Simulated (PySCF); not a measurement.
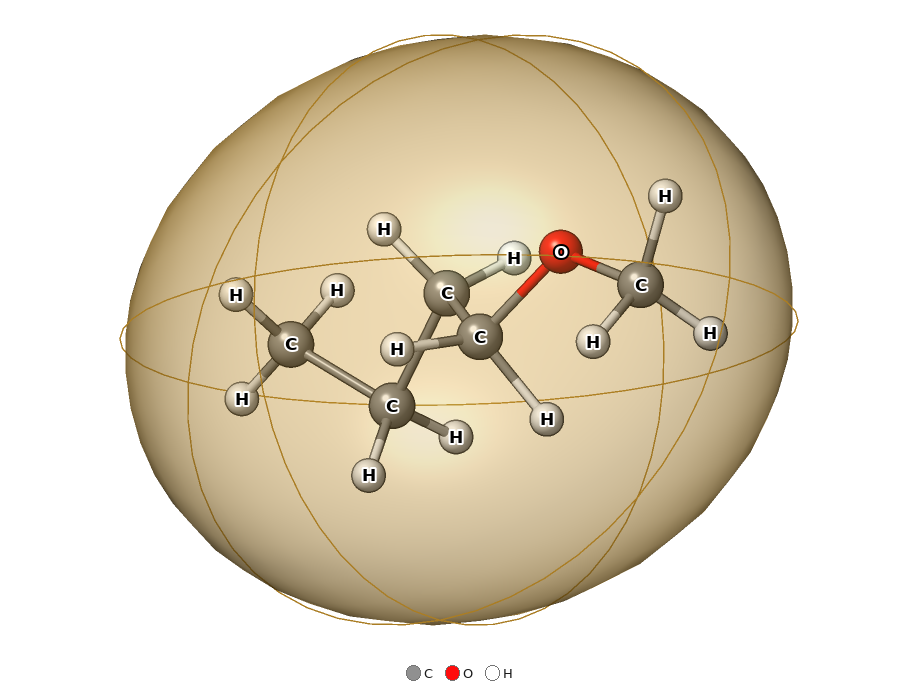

The ellipsoid shows the static dipole polarisability: its half-axes are proportional to the principal values. Geometry: a distorted geometry made from a computed GFN2-xTB structure, not a minimum. Computed with PBE0/def2-SVPD (PySCF 2.14.0).

How large and how anisotropic is the polarisability?

Principal values 65.7, 71.7, 98.1 bohr³; mean 78.5 bohr³ (11.63 Å³); anisotropy 29.8 bohr³, so the longest axis is 1.49 times the shortest.

The TDDFT PBE0/def2-SVPD run behind this (18 atoms in its input) took 21 s of wall time on one thread (processor not recorded).
